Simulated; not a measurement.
# TiMoSe3: what a guessed cell relaxes into, part 2 of 2

The task: take a trial cell of TiMoSe3 to zero force and stress.

DFT PBE, scalar-relativistic, plane waves, PAW. The steps go on from the part before.

### 4 Relaxation on the finer mesh

The end of the coarse run is made exact in the group found at a tolerance of 0.06 Å and reduced to its primitive cell.

input.yaml reads:

```yaml
crystal:
  lattice:
    - [4.9428662766, 0.0, 0.0]
    - [0.0, 4.9428662766, 0.0]
    - [0.0, 0.0, 4.9428662766]
  atoms:
    - { symbol: Ti, position: [0.0, 0.0, 0.0], spin: 2.29 }
    - { symbol: Mo, position: [0.5, 0.5, 0.5], spin: 1.27 }
    - { symbol: Se, position: [0.5, 0.5, 0.0] }
    - { symbol: Se, position: [0.0, 0.5, 0.5] }
    - { symbol: Se, position: [0.5, 0.0, 0.5] }
basis:
  ecutwfc: 420
kpoints:
  mp_grid: { grid: [8, 8, 8] }
hamiltonian:
  xc: pbe
scf:
  occupations: { method: gaussian, width: 0.1 }
output:
  forces: true
  stress: true
  eigenvalues: true
  populations: true
  write_density: true
  write_potential: true
  elf: true
  volumetric_format: npy
magnetization:
  spin_polarized: true
relax:
  adjacent_minimum: "off"
  f_tol: 0.01
  max_steps: 80
  cell: { stress_tol: 0.05 }
```

Run with:

```
> dft run input.yaml --threads 1 --pin off --max-ram 2560MiB --backend cpu --events-out ev --progress --plain --runs-dir out
```

The log of the run, cut to the lines that bear on the results:

```text
Warning: where an SCF of this run starts from atoms to list the orders of its open shells, Ti (site 0, from 0) starts with 2.00 μB on its 3d shell, in the place of the 2.29 μB that the deck gives it: its open shells can hold no more by Hund's first rule. To start from spheres of the given [...]
Warning: RAYON_NUM_THREADS=1 ignored (pool sized by the plan → 1); use --threads N
[...]
Pseudopotentials: kind: paw
Pseudopotential: Ti, paw, valence charge 12, recommended cutoff 420 eV (normal), Ti.paw
Pseudopotential: Mo, paw, valence charge 14, recommended cutoff 420 eV (normal), Mo.paw
Pseudopotential: Se, paw, valence charge 16, recommended cutoff 420 eV (normal), Se.paw
Functional definition: PBE
[...]
Crystal: 5 atoms, lattice volume = 120.764 Å³
Basis set: ecut = 420 eV, 2373 PW (Γ), exchange–correlation on 72×72×72 points (8 copies of the dense FFT grid, shifted against one another)
Bands: 47, of which v1, the nominal top of the filled ones, is band 37 counted from 1 (36 counted from 0)
Symmetry: 48 space group operations
[...]
  P = ⅓ Tr σ = -0.0024 GPa (-0.024 kbar)
--- Band table (eV; the first three rows and the last of 70) ---
[...]
--- Relaxed structure (3 steps of the walk, 3 accepted, 1 SCFs on fresh bases) ---
  F+E_penalty+E_count = -23861.36632630 eV   max|allowed force component| = 3.033e-29 eV/Å   (the final SCF, on the basis selected at the relaxed cell)
  cell:  # Å, volume = 119.7435 Å³
    - [4.928907111469473, 6.500013562306921e-34, -1.2839532962581572e-34]
    - [6.500013562306921e-34, 4.928907111469473, 3.209883240645393e-35]
    - [-1.2839532962581572e-34, 3.209883240645393e-35, 4.928907111469473]
  atoms:
    - { symbol: Ti, position: [-6.169272863085446e-36, 2.638175895362573e-37, -3.6528589320981293e-37] }
    - { symbol: Mo, position: [0.5, 0.5, 0.5] }
    - { symbol: Se, position: [0.5, 0.5, 4.464605361446676e-37] }
    - { symbol: Se, position: [3.2469857174340776e-37, 0.5, 0.5] }
    - { symbol: Se, position: [0.5, -7.508654471568578e-37, 0.5] }
--- Löwdin populations: 5 sites ---
  site symbol       q [e]    m [muB]
     0     Ti     11.1642     2.3943
     1     Mo     13.7662     1.1221
     2     Se     16.2860    -0.1406
     3     Se     16.2860    -0.1406
     4     Se     16.2860    -0.1406
  spilling = 0.002859 (of n_electrons = 74.000000)
```

Wall time 53 s (1 thread of AMD EPYC 9R45 (Zen 5), shared host); peak memory 0.68 GiB.

Step by step:

```csv
step,E - E(step 1) (eV/cell),largest force component (eV/Å),pressure (GPa),volume (Å³)
1,0.0000,0.0000,-0.65,120.76
2,-0.0021,0.0000,0.16,119.50
3,-0.0022,0.0000,0.00,119.74
4,-0.0021,0.0000,0.00,119.74
```

Step 1 is the start. Step 4 repeats the geometry before it on a plane-wave basis chosen anew for that cell, so its energy need not be comparable with the rows above.

|  | before | after | change |
| --- | --- | --- | --- |
| a (Å) | 4.943 | 4.929 | -0.3 % |
| b (Å) | 4.943 | 4.929 | -0.3 % |
| c (Å) | 4.943 | 4.929 | -0.3 % |
| volume (Å³/atom) | 24.15 | 23.95 | -0.8 % |
| shortest distance (Å) | 2.471 | 2.464 | -0.3 % |
| space group (0.01 Å) | Pm-3m | Pm-3m | same |

The run keeps the 48 symmetry operations of the start, so it could not have lowered the symmetry.

By site:

```
atom  moment in the atom's sphere (μB)  Löwdin electrons
 Ti1                              2.06             11.16
 Mo2                              0.86             13.77
 Se3                             -0.09             16.29
 Se4                             -0.09             16.29
 Se5                             -0.09             16.29
```

The Löwdin counts miss 0.21 of the 74 electrons, which the atomic orbitals do not span, so they are no charges.

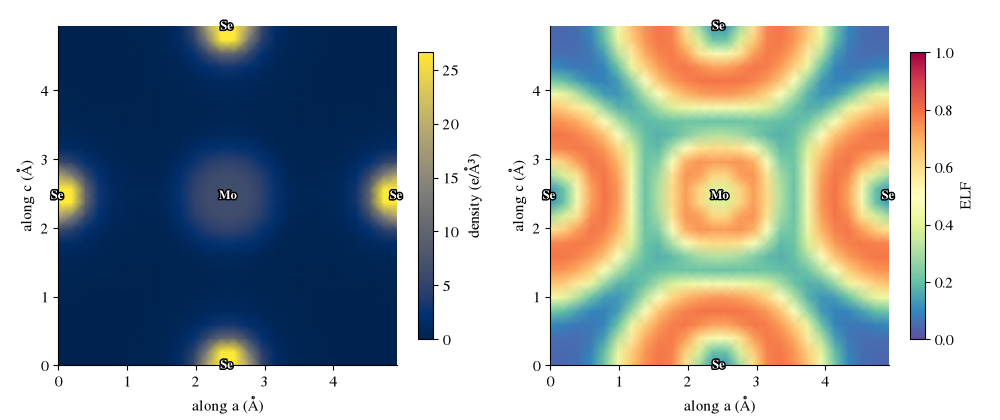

Density (left) and ELF (right) in a lattice plane of the grid's cell (edges 4.93 and 4.93 Å, at 0.500 of the third edge), which holds Mo and Se. Only atoms in the plane are labelled; the density scale stops at 26.61 e/Å³. Both are smooth fields of the valence electrons: close to the nuclei they are not physical.

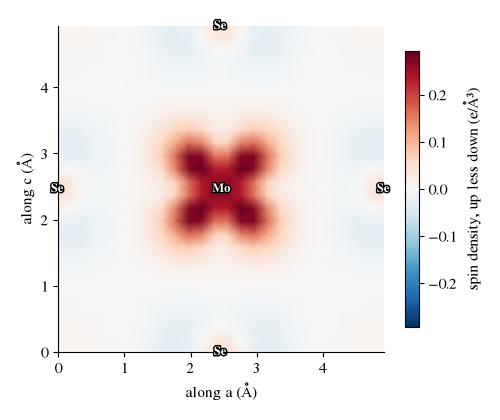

Spin density in a lattice plane of the grid's cell (edges 4.93 and 4.93 Å, at 0.500 of the third edge), which holds Mo and Se.

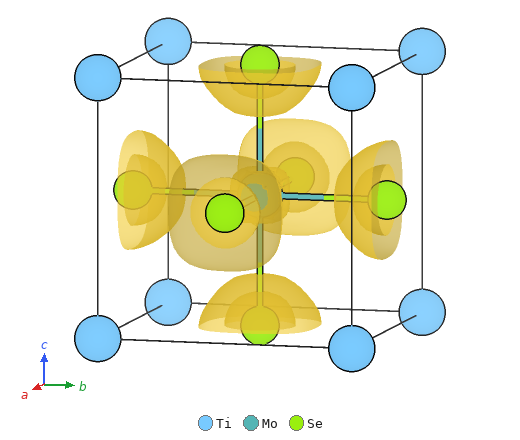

Surface of ELF = 0.74, drawn in one cell.

The highest ELF values outside the cores: 0.80 in the shell around Se, 0.8 Å from Se.

### 5 Changed: occupations.method tetrahedron_uncorrected, width left out

input.yaml reads:

```yaml
crystal:
  lattice:
    - [4.9289071115, 0.0, 0.0]
    - [0.0, 4.9289071115, 0.0]
    - [0.0, 0.0, 4.9289071115]
  atoms:
    - { symbol: Ti, position: [0.0, 0.0, 0.0], spin: 2.29 }
    - { symbol: Mo, position: [0.5, 0.5, 0.5], spin: 1.27 }
    - { symbol: Se, position: [0.5, 0.5, 0.0] }
    - { symbol: Se, position: [0.0, 0.5, 0.5] }
    - { symbol: Se, position: [0.5, 0.0, 0.5] }
basis:
  ecutwfc: 420
kpoints:
  mp_grid: { grid: [8, 8, 8] }
hamiltonian:
  xc: pbe
scf:
  occupations: { method: tetrahedron_uncorrected }
output:
  forces: true
  eigenvalues: true
  stress: true
magnetization:
  spin_polarized: true
```

Run with:

```
> dft run input.yaml --threads 1 --pin off --max-ram 2560MiB --backend cpu --events-out ev --progress --plain --runs-dir out
```

The log of the run:

```text
Warning: RAYON_NUM_THREADS=1 ignored (pool sized by the plan → 1); use --threads N
[... 10 set-up lines as earlier in the session ...]
Crystal: 5 atoms, lattice volume = 119.743 Å³
Basis set: ecut = 420 eV, 2325 PW (Γ), exchange–correlation on 72×72×72 points (8 copies of the dense FFT grid, shifted against one another)
Bands: 47, of which v1, the nominal top of the filled ones, is band 37 counted from 1 (36 counted from 0)
[... 1 set-up line as earlier in the session ...]
Space group: Pm-3m (ITA 221), of the structure as read, at distance tolerance 4.9e-5 Å
Magnetic group: BNS 221.92 (UNI 1594), of the structure as read, at distance tolerance 4.9e-5 Å
k-points: 35 of 512
[... 7 set-up lines as earlier in the session ...]
Initial density: superposition of atomic densities (chi_scale 0.1, normalization cell, long waves kept (reshape's long-wave potential 0.01 eV rms))
Starting moments: Σ|m| = 3.56 μB on 2 of 5 sites
[... 2 set-up lines as earlier in the session ...]
SCF iter   1: F=—  HF=-23869.556405 eV  |F-HF|=—  |Δ(HF+E_count)|=         —  Δρ=1.47e-1 (↑1.47e-1 ↓5.38e-2)  dr2=1.02e2  dr2_m=2.66e0  M=4.309 μB ∫|m|=4.514 μB  β_m=0.30  ethr=3.10e-3  ⟨swp⟩=6.0  Hψ=11293  notcnv=0
preconditioner: auto → Kerker (q_TF=auto, 2.518 Å⁻¹)  [metal: no gap  n_scr=26 (ndim 8)  ℏωp=18.0 eV  f_vac=0.000]
spin=Collinear: Kerker preconditioning applied to the charge; magnetization (m = ρ↑ − ρ↓) channel mixes plain (no charge-response kernel on spin).
SCF iter   2: F=—  HF=-23862.923711 eV  |F-HF|=—  |Δ(HF+E_count)|=    6.63e0  Δρ=1.15e-1 (↑1.15e-1 ↓2.30e-2)  dr2=2.70e1  dr2_m=4.22e0  M=1.620 μB ∫|m|=1.671 μB  β_m=0.30  ethr=3.10e-3  ⟨swp⟩=3.1  Hψ=7169  notcnv=0  defer=308
SCF iter   3: F=—  HF=-23861.360287 eV  |F-HF|=—  |Δ(HF+E_count)|=    1.56e0  Δρ=2.22e-2 (↑2.22e-2 ↓1.38e-2)  dr2=1.56e0  dr2_m=1.32e-1  M=2.969 μB ∫|m|=3.326 μB  β_m=0.30  ethr=3.10e-3  ⟨swp⟩=3.3  Hψ=7918  notcnv=0  defer=182
SCF iter   4: F=—  HF=-23861.389677 eV  |F-HF|=—  |Δ(HF+E_count)|=   2.94e-2  Δρ=2.94e-2 (↑2.94e-2 ↓1.57e-2)  dr2=3.50e0  dr2_m=2.92e-1  M=2.451 μB ∫|m|=2.921 μB  β_m=0.30  ethr=2.11e-3  ⟨swp⟩=2.6  Hψ=5286  notcnv=0  defer=148
SCF iter   5: F=—  HF=-23861.268202 eV  |F-HF|=—  |Δ(HF+E_count)|=   1.21e-1  Δρ=7.60e-3 (↑6.81e-3 ↓7.60e-3)  dr2=2.19e-1  dr2_m=2.73e-2  M=2.818 μB ∫|m|=3.409 μB  β_m=0.30  ethr=2.11e-3  ⟨swp⟩=2.1  Hψ=3987  notcnv=0  defer=133
SCF iter   6: F=—  HF=-23861.459405 eV  |F-HF|=—  |Δ(HF+E_count)|=   1.91e-1  Δρ=4.29e-2 (↑4.29e-2 ↓9.47e-3)  dr2=6.69e0  dr2_m=4.43e-1  M=2.269 μB ∫|m|=2.584 μB  β_m=0.30  ethr=2.96e-4  ⟨swp⟩=2.6  Hψ=5113  notcnv=0  defer=134
SCF iter   7: F=—  HF=-23861.260053 eV  |F-HF|=—  |Δ(HF+E_count)|=   1.99e-1  Δρ=1.03e-2 (↑1.03e-2 ↓5.13e-3)  dr2=7.83e-2  dr2_m=5.84e-2  M=2.909 μB ∫|m|=3.494 μB  β_m=0.30  ethr=2.96e-4  ⟨swp⟩=2.8  Hψ=6170  notcnv=0  defer=146
SCF iter   8: F=—  HF=-23861.282115 eV  |F-HF|=—  |Δ(HF+E_count)|=   2.21e-2  Δρ=6.53e-3 (↑6.53e-3 ↓4.50e-3)  dr2=3.12e-1  dr2_m=7.41e-3  M=2.786 μB ∫|m|=3.296 μB  β_m=1.00  ethr=1.06e-4  ⟨swp⟩=2.4  Hψ=4982  notcnv=0  defer=147
SCF iter   9: F=—  HF=-23861.291205 eV  |F-HF|=—  |Δ(HF+E_count)|=   9.09e-3  Δρ=4.78e-3 (↑4.78e-3 ↓4.35e-3)  dr2=9.56e-4  dr2_m=2.28e-2  M=2.953 μB ∫|m|=3.597 μB  β_m=1.00  ethr=1.06e-4  ⟨swp⟩=2.0  Hψ=3819  notcnv=0  defer=147
SCF iter  10: F=—  HF=-23861.303162 eV  |F-HF|=—  |Δ(HF+E_count)|=   1.20e-2  Δρ=6.31e-3 (↑6.31e-3 ↓1.14e-3)  dr2=1.24e-1  dr2_m=1.11e-2  M=3.039 μB ∫|m|=3.805 μB  β_m=0.30  ethr=1.29e-6  ⟨swp⟩=3.2  Hψ=6757  notcnv=0  defer=142
SCF iter  11: F=—  HF=-23861.304723 eV  |F-HF|=—  |Δ(HF+E_count)|=   1.56e-3  Δρ=4.85e-3 (↑4.85e-3 ↓1.14e-3)  dr2=9.24e-2  dr2_m=5.21e-3  M=3.032 μB ∫|m|=3.806 μB  β_m=0.30  ethr=1.29e-6  ⟨swp⟩=2.6  Hψ=4531  notcnv=0  defer=141
SCF iter  12: F=—  HF=-23861.302936 eV  |F-HF|=—  |Δ(HF+E_count)|=   1.79e-3  Δρ=1.01e-3 (↑1.01e-3 ↓9.01e-4)  dr2=9.56e-3  dr2_m=1.74e-4  M=2.995 μB ∫|m|=3.750 μB  β_m=1.00  ethr=1.29e-6  ⟨swp⟩=2.8  Hψ=5668  notcnv=0  defer=141
SCF iter  13: F=—  HF=-23861.304735 eV  |F-HF|=—  |Δ(HF+E_count)|=   1.80e-3  Δρ=4.57e-3 (↑4.57e-3 ↓5.07e-4)  dr2=5.28e-2  dr2_m=6.45e-3  M=2.943 μB ∫|m|=3.663 μB  β_m=0.30  ethr=1.29e-6  ⟨swp⟩=3.1  Hψ=5244  notcnv=0  defer=137
SCF iter  14: F=—  HF=-23861.305909 eV  |F-HF|=—  |Δ(HF+E_count)|=   1.17e-3  Δρ=4.92e-3 (↑4.92e-3 ↓5.41e-4)  dr2=8.28e-2  dr2_m=5.67e-3  M=2.935 μB ∫|m|=3.639 μB  β_m=0.30  ethr=1.29e-6  ⟨swp⟩=2.2  Hψ=3730  notcnv=0  defer=137
SCF iter  15: F=—  HF=-23861.307710 eV  |F-HF|=—  |Δ(HF+E_count)|=   1.80e-3  Δρ=6.80e-3 (↑6.80e-3 ↓9.98e-4)  dr2=1.36e-1  dr2_m=1.32e-2  M=3.058 μB ∫|m|=3.858 μB  β_m=0.30  ethr=1.29e-6  ⟨swp⟩=3.2  Hψ=6738  notcnv=0  defer=137
SCF iter  16: F=—  HF=-23861.303666 eV  |F-HF|=—  |Δ(HF+E_count)|=   4.04e-3  Δρ=9.76e-4 (↑9.76e-4 ↓3.99e-4)  dr2=4.77e-3  dr2_m=1.68e-4  M=3.001 μB ∫|m|=3.766 μB  β_m=1.00  ethr=1.29e-6  ⟨swp⟩=3.0  Hψ=6283  notcnv=0  defer=140
SCF iter  17: F=—  HF=-23861.303886 eV  |F-HF|=—  |Δ(HF+E_count)|=   2.20e-4  Δρ=1.46e-3 (↑1.46e-3 ↓6.21e-4)  dr2=1.22e-2  dr2_m=2.34e-4  M=3.012 μB ∫|m|=3.790 μB  β_m=0.30  ethr=1.29e-6  ⟨swp⟩=1.9  Hψ=3600  notcnv=0  defer=140
SCF iter  18: F=—  HF=-23861.303641 eV  |F-HF|=—  |Δ(HF+E_count)|=   2.45e-4  Δρ=1.74e-3 (↑1.74e-3 ↓4.35e-4)  dr2=5.29e-3  dr2_m=1.27e-3  M=2.980 μB ∫|m|=3.730 μB  β_m=0.30  ethr=1.29e-6  ⟨swp⟩=2.6  Hψ=4108  notcnv=0  defer=140
SCF iter  19: F=—  HF=-23861.303584 eV  |F-HF|=—  |Δ(HF+E_count)|=   5.68e-5  Δρ=7.08e-4 (↑7.08e-4 ↓2.02e-4)  dr2=7.37e-4  dr2_m=2.27e-4  M=2.989 μB ∫|m|=3.744 μB  β_m=0.30  ethr=1.29e-6  ⟨swp⟩=2.1  Hψ=3632  notcnv=0  defer=140
Mixer restart at iter 19: flushing history
spin-set hold released at iteration 19 (site moments' squared step at or under half its running peak, from the soft ceiling on): the magnetisation degrees of freedom join the quasi-Newton model from the next iteration; the mixer history was flushed
SCF iter  20: F=—  HF=-23861.303627 eV  |F-HF|=—  |Δ(HF+E_count)|=   4.35e-5  Δρ=5.18e-4 (↑5.18e-4 ↓2.45e-4)  dr2=1.39e-3  dr2_m=3.86e-5  M=3.002 μB ∫|m|=3.765 μB  β_m=0.23  ethr=9.96e-7  ⟨swp⟩=2.1  Hψ=3751  notcnv=0  defer=140
SCF iter  21: F=—  HF=-23861.303583 eV  |F-HF|=—  |Δ(HF+E_count)|=   4.42e-5  Δρ=3.01e-4 (↑3.01e-4 ↓1.57e-4)  dr2=6.54e-5  dr2_m=5.73e-5  M=2.994 μB ∫|m|=3.750 μB  β_m=0.22  ethr=9.96e-7  ⟨swp⟩=2.0  Hψ=3658  notcnv=0  defer=140
SCF iter  22: F=—  HF=-23861.303447 eV  |F-HF|=—  |Δ(HF+E_count)|=   1.36e-4  Δρ=1.25e-4 (↑1.22e-4 ↓1.25e-4)  dr2=6.52e-7  dr2_m=1.66e-5  M=2.997 μB ∫|m|=3.754 μB  β_m=0.51  ethr=8.84e-8  ⟨swp⟩=2.0  Hψ=3692  notcnv=0  defer=140
SCF iter  23: F=—  HF=-23861.303463 eV  |F-HF|=—  |Δ(HF+E_count)|=   1.53e-5  Δρ=4.24e-5 (↑3.62e-5 ↓4.24e-5)  dr2=6.19e-6  dr2_m=9.72e-7  M=3.000 μB ∫|m|=3.758 μB  β_m=0.56  ethr=8.82e-10  ⟨swp⟩=3.4  Hψ=7423  notcnv=0  defer=140
SCF iter  24: F=—  HF=-23861.303465 eV  |F-HF|=—  |Δ(HF+E_count)|=   2.08e-6  Δρ=9.11e-6 (↑8.56e-6 ↓9.11e-6)  dr2=7.12e-7  dr2_m=3.01e-8  M=3.002 μB ∫|m|=3.759 μB  β_m=0.52  ethr=8.82e-10  ⟨swp⟩=3.0  Hψ=6812  notcnv=0  defer=140
SCF iter  25: F=—  HF=-23861.303465 eV  |F-HF|=—  |Δ(HF+E_count)|=   1.06e-8  Δρ=6.25e-6 (↑6.25e-6 ↓2.67e-6)  dr2=1.27e-7  dr2_m=1.46e-8  M=3.002 μB ∫|m|=3.760 μB  β_m=0.68  ethr=8.82e-10  ⟨swp⟩=2.0  Hψ=4048  notcnv=0  defer=140
SCF iter  26: F=-23861.303465 eV  HF=-23861.303465 eV  |F-HF|=6.33e-10  |Δ(HF+E_count)|=   1.60e-8  Δρ=1.63e-6 (↑1.63e-6 ↓9.78e-7)  dr2=5.37e-9  dr2_m=1.01e-9  M=3.002 μB ∫|m|=3.760 μB  ethr=1.35e-10  ⟨swp⟩=7.0  Hψ=10498  notcnv=0
SCF 1 converged in 26 iterations: F = -23861.303465 eV  dr2 = 5.37e-9
SCF converged after 26 iterations
Magnetization: 3.0023 μB (38.5011 up, 35.4989 down)
Absolute magnetization: 3.7400 μB (∫|ρ↑−ρ↓|, with the PAW one-centre terms)
Spin contamination: 0.1902 ħ² per cell (⟨S²⟩ above its minimum at these occupations)
Per-site moments (μB) at R_I (Å): [(2.0508619732957185, 1.4376712524818525), (0.7861241053781708, 1.0165870917468751), (-0.09159071896548675, 1.0165870917468751), (-0.09159071896548679, 1.0165870917468751), (-0.09159071896548662, 1.0165870917468751)]
Free energy (F): -23861.303465 eV
Harris-Foulkes:  -23861.303465 eV  (|F-HF|=6.33e-10)
Internal energy: -23861.302978 eV  (E = F + TS)
E sigma→0 (E₀):  -23861.303465 eV
Entropy (-TS):   -0.000486 eV (-0.097 meV/atom)
Fermi energy:    9.918276 eV
--- Per-component energies (eV) ---
  E_band       = -1501.461058
  E_kinetic    = 1066.501816
  E_local      = -9887.524036  (includes V_loc(G=0)·N_el)
  E_nonlocal   = -1628.481279
  E_hartree    = 4625.405707
  E_xc         = -590.162070
  E_vxc        = -640.932182  (∫ρ·V_xc dr)
  E_paw        = -9985.718326  (= ΣΔE_a)
  E_vpaw       = 338.162380  (= ΣTr[D̂ρ^β])
  E_aug_tail   = -0.001611  (compensation charges beyond the density's cutoff)
  E_ewald      = -7461.323179
  E_smearing   = -0.000486  (= −TS)
  E_closure    = 0.000000  (closes the sum)
  Σ components = -23861.303465   (vs F -23861.303465, Δ=0.00e0)
--- Forces (eV/Å), atoms counted from 1 ---
  atom   1  Ti    -0.00000000    -0.00000000     0.00000000
  atom   2  Mo     0.00000000    -0.00000000     0.00000000
  atom   3  Se     0.00000000     0.00000000     0.00000000
  atom   4  Se     0.00000000    -0.00000000     0.00000000
  atom   5  Se    -0.00000000    -0.00000000    -0.00000000
  max |Σ_I F_I| component: 1.80e-28 eV/Å
--- Stress (GPa, compression-positive) ---
       -0.072669      -0.000000       0.000000
       -0.000000      -0.072669       0.000000
        0.000000       0.000000      -0.072669
  P = ⅓ Tr σ = -0.0727 GPa (-0.727 kbar)
--- Band table (eV; the first three rows and the last of 70) ---
  k-point 0 ↑: bands = ["-51.9995", "-48.3376", "-37.9903", "-37.9903", "-37.9884", "-37.9708", "-37.9708", "-37.9708", "-37.9675", "-37.9675", "-37.9675", "-37.9639", "-37.9639", "-37.9639", "-37.9638", "-37.9638", "-37.9623", "-26.1805", "-26.1805", "-26.1805", "-24.6218", "-24.6218", "-24.6218", "-4.4007", "-2.9641", "-2.9641", "5.4083", "5.4083", "5.4083", "7.8814", "7.8814", "7.8814", "8.2967", "8.2967", "8.2967", "9.0980", "9.0980", "9.0980", "9.3221", "9.3221", "9.6103", "9.8592", "9.8592", "9.8592", "10.2090", "10.2090", "14.8922"]
  k-point 1 ↑: bands = ["-51.9995", "-48.3376", "-37.9906", "-37.9903", "-37.9886", "-37.9708", "-37.9706", "-37.9706", "-37.9676", "-37.9676", "-37.9675", "-37.9639", "-37.9639", "-37.9639", "-37.9638", "-37.9637", "-37.9624", "-26.1804", "-26.1804", "-26.1801", "-24.6219", "-24.6218", "-24.6218", "-4.3433", "-2.9679", "-2.9594", "5.2095", "5.4361", "5.4361", "7.3789", "7.3789", "7.8952", "8.0374", "8.1621", "8.6556", "8.6556", "9.2496", "9.2496", "9.4487", "9.5538", "9.8424", "9.9698", "9.9698", "9.9886", "10.2249", "10.8879", "15.2484"]
  k-point 2 ↑: bands = ["-51.9993", "-48.3376", "-37.9916", "-37.9903", "-37.9889", "-37.9707", "-37.9703", "-37.9703", "-37.9680", "-37.9680", "-37.9675", "-37.9639", "-37.9639", "-37.9639", "-37.9638", "-37.9636", "-37.9625", "-26.1802", "-26.1802", "-26.1791", "-24.6221", "-24.6218", "-24.6218", "-4.1941", "-2.9844", "-2.9480", "4.7921", "5.5246", "5.5246", "6.7912", "6.7912", "7.0952", "7.6263", "7.9296", "8.7072", "8.7072", "9.5924", "9.8008", "9.8231", "9.8231", "9.8667", "10.2199", "10.2199", "10.2878", "10.7792", "11.5549", "14.7282"]
  k-point 34 ↓: bands = ["-51.3693", "-46.5566", "-38.0046", "-38.0046", "-38.0046", "-37.9872", "-37.9871", "-37.9871", "-37.9871", "-37.9865", "-37.9865", "-37.9846", "-37.9846", "-37.9846", "-37.9837", "-37.9837", "-37.9837", "-25.4839", "-25.4839", "-25.4839", "-22.8374", "-22.8374", "-22.8374", "-3.0289", "-3.0289", "-3.0289", "3.3941", "4.6062", "4.6062", "4.6062", "4.8442", "4.8442", "9.7642", "9.7642", "9.7642", "10.5733", "11.0966", "11.0966", "11.0966", "11.4027", "11.4027", "11.4027", "11.6959", "11.6959", "16.2087", "16.2087", "16.2087"]
```

It took 20 s on 1 thread of AMD EPYC 9R45 (Zen 5), shared host; peak memory 0.64 GiB.

```
    run     ending        energy change  pressure (GPa)  gap (eV)  abs. moment (μB)  force (eV/Å)  cycles  time
 step 4  converged                    0             0.0      0.00              3.84          0.00       -  53 s
variant  converged  +9.0 meV/atom (σ→0)            -0.1      0.00              3.74          0.00      26  20 s
```

Changing the smearing moves the energy by +9.0 meV/atom (σ→0 values), and the absolute moment goes from 3.84 to 3.74 μB.

### 6 Summary of results

What follows sums up all 2 parts. Changes of volume or cell count from the first structure of part 1.

| quantity | value |
| --- | --- |
| symmetry at the end (tolerance 0.05 Å) | space group Pm-3m (No. 221) |
| conventional cell | a = 4.929 Å, b = 4.929 Å, c = 4.929 Å, α = 90.00°, β = 90.00°, γ = 90.00° |
| volume | 23.95 Å³/atom |
| energy over the elements | +0.32 eV/atom |
| gap on the mesh | none (metal) |
| total moment | 3.13 μB/cell |

What this shows: The space group Pm-3m (No. 221) is kept, and the volume per atom grows by 20.5 % from the first guess. The formation energy is positive, so the separate elements lie lower. No finished test with a distortion of lower symmetry is shown, so the end may be a saddle point. Other magnetic orders were not searched.
